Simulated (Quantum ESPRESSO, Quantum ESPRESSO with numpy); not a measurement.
# CdTe: band edges, effective masses and transport, part 6 of 6

Wanted: the gap, valleys, effective masses and constant-relaxation-time transport of CdTe.

Quantum ESPRESSO 7.5; DFT PBEsol, scalar-relativistic, plane waves, GBRV ultrasoft pseudopotentials.

So far. Step 6 (Bands along a path): On this path the gap is direct, 0.63 eV, with the valence top at Γ and the conduction bottom at Γ. Step 7 (Effective masses): The refined gap is 0.630 eV, within a few meV of the value on the ground-state mesh. The valence top is threefold here, which spin–orbit coupling would split.

### 8. Boltzmann transport at constant relaxation time

The bands are interpolated by star functions and summed on a fine mesh. With rigid bands and one relaxation time τ, the Seebeck coefficient is free of τ and the conductivities scale with it.

This step: DFT PBEsol, scalar-relativistic, plane waves, GBRV ultrasoft pseudopotentials (Quantum ESPRESSO with numpy post-processing).

This step gave:

- hole density-of-states mass at 300 K: 1.53 m_e, all valleys
- electron density-of-states mass at 300 K: 0.0646 m_e, all valleys; rough where light
- gap used: 0.6297 eV

Rigid bands, constant relaxation time; rows that the mesh does not resolve are left out; x, y and z agree. Transport, by row:

```
T (K)  doping (cm^-3, + holes)  mu - E_VBM (eV)  S x (uV/K)  sigma/tau x (1/(Ω m s))  kappa_e/tau x (W/(m K s))  S² sigma/tau x (W/(m K² s))  R_H, B along z (cm³/C)  Lorenz number (1e-8 V²/K²)  conductivity mass (m_e)  minority/majority carriers  mean S with tau ~ 1/DOS (uV/K)
  300                 -1.00e21            1.864       -38.2                  8.17e19                    5.94e14                      1.19e11                -0.00471                        2.42                    0.345                    2.30e-33                            -6.4
  300                 -3.00e20            1.611       -14.5                  2.76e19                    2.10e14                       5.84e9                 -0.0181                        2.54                    0.306                    1.40e-28                            11.1
  300                 -1.00e20            1.283       -16.7                  1.43e19                    1.04e14                       3.96e9                 -0.0605                        2.44                    0.198                    1.30e-22                               3
  300                 -3.00e19            1.015       -26.4                  6.59e18                    4.79e13                       4.59e9                  -0.208                        2.42                    0.128                    1.40e-17                            -0.4
  300                  1.00e17           0.1592       762.3                  5.06e15                    2.76e10                       2.94e9                    77.8                        1.82                    0.557                     5.10e-8                           708.9
  300                  1.00e18           0.0995         564                  5.06e16                    2.76e11                      1.61e10                    7.77                        1.82                    0.557                    5.10e-10                             511
  300                  3.00e18           0.0708       469.6                  1.52e17                    8.28e11                      3.35e10                    2.58                        1.82                    0.557                    5.60e-11                           417.1
  300                  1.00e19           0.0384       366.7                  5.08e17                    2.77e12                      6.83e10                   0.769                        1.82                    0.555                    4.80e-12                             316
  300                  3.00e19           0.0066       274.3                  1.54e18                    8.40e12                      1.16e11                   0.251                        1.82                     0.55                    4.70e-13                           228.3
  300                  1.00e20          -0.0359       176.8                  5.21e18                    2.92e13                      1.63e11                  0.0711                        1.87                    0.541                    2.70e-14                           141.7
  300                  3.00e20          -0.0949        98.7                  1.56e19                    9.71e13                      1.51e11                  0.0222                        2.08                    0.544                    9.20e-16                            70.6
  300                  1.00e21          -0.2166        48.3                  4.78e19                    3.37e14                      1.12e11                 0.00602                        2.35                    0.589                    2.50e-18                            28.2
  600                 -3.00e20            1.592       -40.4                  2.79e19                    4.90e14                      4.55e10                 -0.0182                        2.93                    0.303                    2.00e-14                            24.7
  600                 -1.00e20            1.274       -34.7                  1.41e19                    2.06e14                      1.70e10                 -0.0613                        2.43                      0.2                    2.90e-11                             5.5
  600                 -3.00e19            1.003       -54.5                  6.41e18                    8.93e13                      1.91e10                  -0.211                        2.32                    0.132                     1.80e-8                            -7.5
  600                 -1.00e19            0.831       -92.5                  2.79e18                    3.60e13                      2.39e10                   -0.64                        2.15                    0.101                     1.50e-6                           -30.4
  600                 -1.00e18           0.6283      -241.4                  3.47e17                    3.92e12                      2.02e10                   -6.38                        1.89                   0.0813                     7.60e-4                          -184.2
  600                 -1.00e17           0.5027      -409.7                  3.92e16                    9.93e11                       6.58e9                   -57.4                        4.22                        -                       0.079                          -369.8
  600                  1.00e17           0.3716       299.1                  8.66e15                    2.73e12                       7.75e8                   -70.6                        52.5                        -                       0.081                          -564.9
  600                  1.00e18           0.2567       636.7                  5.10e16                    9.90e11                      2.07e10                    6.45                        3.23                    0.553                     9.60e-4                            29.5
  600                  3.00e18           0.1997       551.1                  1.52e17                    1.77e12                      4.62e10                    2.27                        1.94                    0.556                     1.10e-4                           410.5
  600                  1.00e19           0.1367       448.6                  5.06e17                    5.44e12                      1.02e11                   0.683                        1.79                    0.556                     9.40e-6                           394.2
  600                  3.00e19           0.0775       354.8                  1.52e18                    1.63e13                      1.91e11                   0.226                        1.79                    0.557                     1.00e-6                           308.9
  600                  1.00e20           0.0071       253.7                  5.05e18                    5.55e13                      3.25e11                  0.0667                        1.83                    0.558                     7.70e-8                           210.8
  600                  3.00e20          -0.0723       167.4                  1.50e19                    1.75e14                      4.19e11                  0.0214                        1.95                    0.565                     5.50e-9                           127.3
  600                  1.00e21           -0.206        92.3                  4.71e19                    6.15e14                      4.02e11                 0.00586                        2.18                    0.598                    1.20e-10                            57.8
  900                 -1.00e20            1.257         -55                  1.38e19                    3.15e14                      4.17e10                 -0.0625                        2.54                    0.204                     2.50e-7                             6.3
  900                 -3.00e19           0.9825       -82.8                  6.12e18                    1.24e14                      4.20e10                  -0.217                        2.25                    0.138                     2.90e-5                           -16.9
  900                 -1.00e19           0.8033      -133.2                  2.58e18                    4.82e13                      4.58e10                  -0.655                        2.08                    0.109                     8.70e-4                             -60
  900                 -3.00e18           0.6647      -208.8                  8.95e17                    1.85e13                      3.90e10                   -2.14                        2.29                   0.0961                       0.017                          -143.1
  900                 -1.00e18           0.5751      -261.9                  3.63e17                    1.53e13                      2.49e10                   -5.36                        4.68                        -                        0.14                          -220.7
  900                 -1.00e17           0.5051      -228.4                  1.77e17                    2.33e13                       9.23e9                   -9.98                        14.7                        -                         0.8                          -290.3
  900                  1.00e17           0.4877      -188.3                  1.52e17                    2.65e13                       5.39e9                   -10.8                        19.4                        -                         0.8                          -308.2
  900                  1.00e18           0.4224       127.6                  1.14e17                    3.46e13                       1.86e9                   -7.44                        33.6                        -                        0.15                          -371.5
  900                  3.00e18           0.3481       458.5                  1.72e17                    2.47e13                      3.63e10                  0.0712                        15.9                    0.502                       0.023                          -392.8
  900                  1.00e19           0.2557       485.2                  4.98e17                    1.57e13                      1.17e11                   0.565                         3.5                    0.567                      0.0021                           -97.9
  900                  3.00e19           0.1688       404.7                  1.47e18                    2.66e13                      2.41e11                    0.21                        2.01                    0.575                     2.30e-4                           244.9
  900                  1.00e20            0.069       304.4                  4.88e18                    8.17e13                      4.52e11                   0.063                        1.86                    0.578                     1.90e-5                           246.1
  900                  3.00e20          -0.0344       215.3                  1.44e19                    2.49e14                      6.69e11                  0.0205                        1.91                    0.585                     1.70e-6                           167.4
  900                  1.00e21          -0.1868       130.1                  4.60e19                    8.60e14                      7.80e11                 0.00566                        2.08                    0.612                     7.20e-8                            85.9
```

Mean of the diagonal. Table of Seebeck coefficient by p-type doping:

```
p-type doping (cm^-3)  300 K (μV/K)  600 K (μV/K)  900 K (μV/K)
               1.0e17           762           299          -188
               1.0e18           564           637           128
               3.0e18           470           551           458
               1.0e19           367           449           485
               3.0e19           274           355           405
               1.0e20           177           254           304
               3.0e20          98.7           167           215
               1.0e21          48.3          92.3           130
```

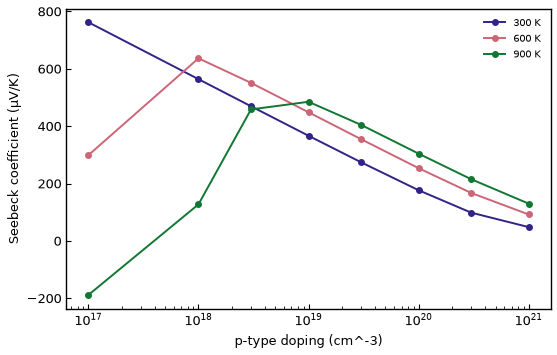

Seebeck coefficient, plotted against p-type doping.

The density of states by energy, zero at the valence-band maximum; read off at these points:

```
energy (eV)  density of states (states/eV/cell)
     -1.500                                2.13
     -1.460                                2.24
     -1.250                                2.10
     -1.000                                2.09
     -0.750                                1.68
     -0.500                                0.86
     -0.250                               0.544
      0.000                               0.029
      0.250                                   0
      0.500                                   0
      0.750                               0.003
      1.000                               0.009
      1.250                               0.023
      1.500                               0.044
      1.750                               0.215
      2.000                               0.538
```

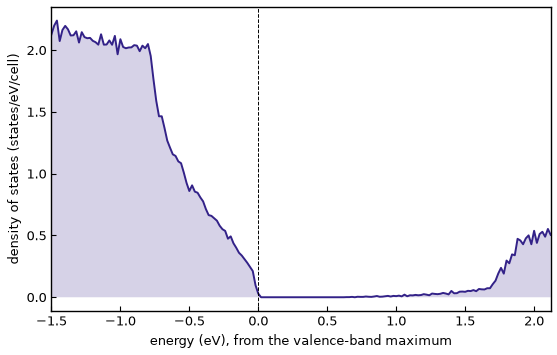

Density of states against energy.

The hot, lightly doped rows show conduction by both carriers. Its onset is set by the gap, which a semilocal level does not get right.

Settings: bands on 18×18×18 points, 1247 star functions (5 a point), sums on 108×108×108; no shift of the gap.

The thermal density-of-states mass of electrons, 0.065 mₑ, differs from 0.053 mₑ from the curvature and the valley count: the sum on the mesh is rough for so light a band.

### 9. Results

```
gap                                                      : 0.630 eV, direct
valence-band maximum                                     : Γ
conduction-band minimum                                  : Γ
electron masses (mₑ)                                     : 0.0531, 0.0531, 0.0531
hole masses along [100], from the top branch down (mₑ)   : 0.504, 0.504, 0.0539
hole masses along [111], from the top branch down (mₑ)   : 1.09, 1.09, 0.0484
Seebeck coefficient at 300 K, p-type 1e19 cm⁻³ (x, y, z) : 367, 367, 367 µV/K
```

**Reading.** CdTe has a direct gap of 0.63 eV at this level, from Γ to Γ, with conductivity masses of 0.053 mₑ (from the curvature) for electrons and 0.56 mₑ (thermal average) for holes. The conduction valley is nearly isotropic. It turns non-parabolic quickly (1.6 per eV), so the mass rises with filling. The valence top is 3-fold degenerate, so holes have several branches whose masses depend on direction. Spin–orbit coupling, left out here, would split a branch off, which lowers the hole density of states and the p-type Seebeck coefficient. At 1e20 cm⁻³ and 300 K the power factor over τ is larger for holes, by a factor of 41; equal relaxation times are assumed, which favours heavy bands. At low doping and high temperature, carriers excited across this gap cut the Seebeck coefficient and raise the Lorenz number. In a two-band k·p picture mₑ/m* = 1 + E_P/E_g, which gives a Kane energy of 11 eV: the mass scales with the gap, so a level that opens the gap makes the electrons heavier. Between 1e17 and 1e18 cm⁻³ the Seebeck coefficient of holes falls by 198 µV/K, the (k/e) ln 10 = 198 µV/K a decade of a non-degenerate gas. The Lorenz number goes from 1.82 there (1.86 for one parabolic band at constant τ) to 2.35 at 1e21 cm⁻³, near the degenerate limit of 2.44, in 1e-8 V²/K². Semilocal functionals usually give gaps that are too small, and light masses that are too light along with them. Spin–orbit coupling is left out, which can shift and split bands of the heavier elements.

Measured cost of this study's runs, whether or not they are used above (Quantum ESPRESSO's pw.x, PBEsol, CdTe, 2 atoms, cutoff 40 Ry), all on 4 MPI ranks of Arm Neoverse V1, shared host:

| run | k-mesh | dense mesh | runs | wall time |
| --- | --- | --- | --- | --- |
| SCF | 6×6×6 | – | 2 | 4 to 5.4 s each |
| cell relaxation | 6×6×6 | – | 1 | 19 s |
| states at fixed density | 18×18×18 | 18×18×18 | 1 | 36 s |
| bands at fixed density | – | – | 2 | 10 to 19 s each |

Each time is that of one step. Some steps read the files of earlier runs, which need not all be listed here.

[Launcher and loader lines and one remark on files are left out of these logs.]

[Logs are printed without paths, hosts, clocks, repeated set-up lines and the standing remarks that a program may print on its own settings, such as how far it seeks lower states.]

[Hosts, paths, dates, database ids (printed as entryN), source tags and the programs' standing remarks are cut or masked in the printed files.]
